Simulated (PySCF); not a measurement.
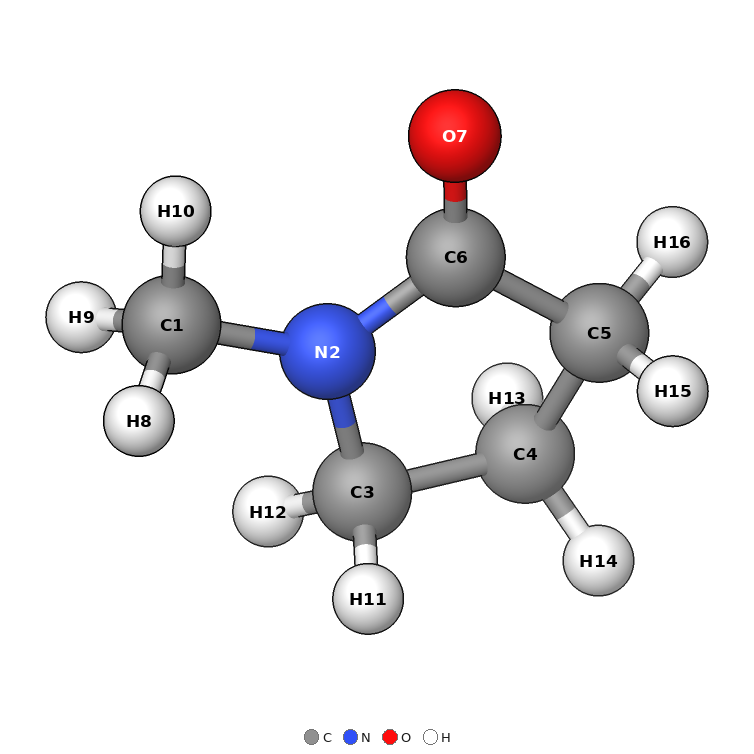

The geometry was computed by an optimisation with GFN2-xTB. No frequency run is at hand to confirm it as a minimum. Properties computed with B3LYP/pcJ-1 indirect spin-spin coupling, non-relativistic, gas phase (PySCF 2.14.0). Isotopes: 13C, 1H, 15N, 17O.

Give the spin–spin coupling constants of these pairs, with the number of bonds between them: C1/N2, N2/C6, N2/H10, N2/O7, N2/C4, N2/C5, N2/H16.

```
   pair  bonds apart  J (Hz)
 C1, N2            1   −13.4
 N2, C6            1   −17.6
N2, H10            2     1.2
 N2, O7            2    −0.8
 N2, C4            2    −0.7
 N2, C5            2   −12.9
N2, H16            3    −2.0
```

Cost: the B3LYP/pcJ-1 indirect spin-spin coupling run behind this (16 atoms in its input) took 68 s on one thread (processor not recorded).
